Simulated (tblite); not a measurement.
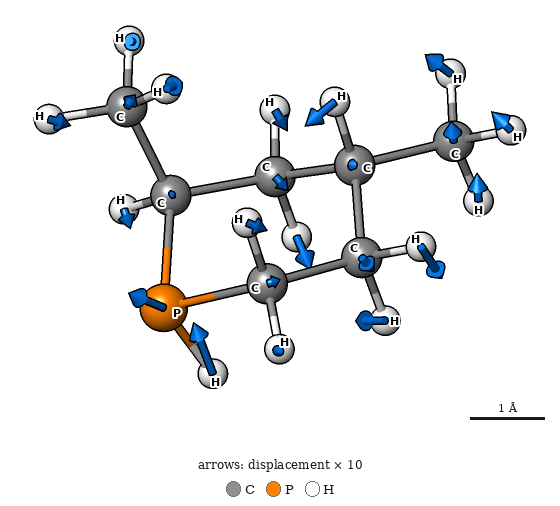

This is a relaxation of C$_{7}$H$_{15}$P. The starting structure is drawn; blue arrows show the displacements, magnified 10 times. The two geometries are superimposed by the best rigid fit.

Style: ball-and-stick. Shown from a free direction.

Method: GFN2-xTB geometry optimisation, gas phase in tblite 0.8.0. 

Describe the change and its energy.

The largest move after the best rigid fit is that of an H atom, 0.086 Å. Largest moves by element: H 0.086 Å, P 0.073 Å, C 0.035 Å. Near-neighbour distances that change, for instance: C–H 1.117 → 1.094 Å, C–P 1.835 → 1.857 Å, C–P 1.854 → 1.872 Å, H–P 1.419 → 1.404 Å. Bond angles that change, for instance: C–P–H 98.1° → 94.2°, C–P–H 97.9° → 94.8°. After 42 geometry steps the energy has fallen by 2.19 kcal/mol. Cost: 0.33 s on 1 thread of Arm Neoverse V1 (shared host).
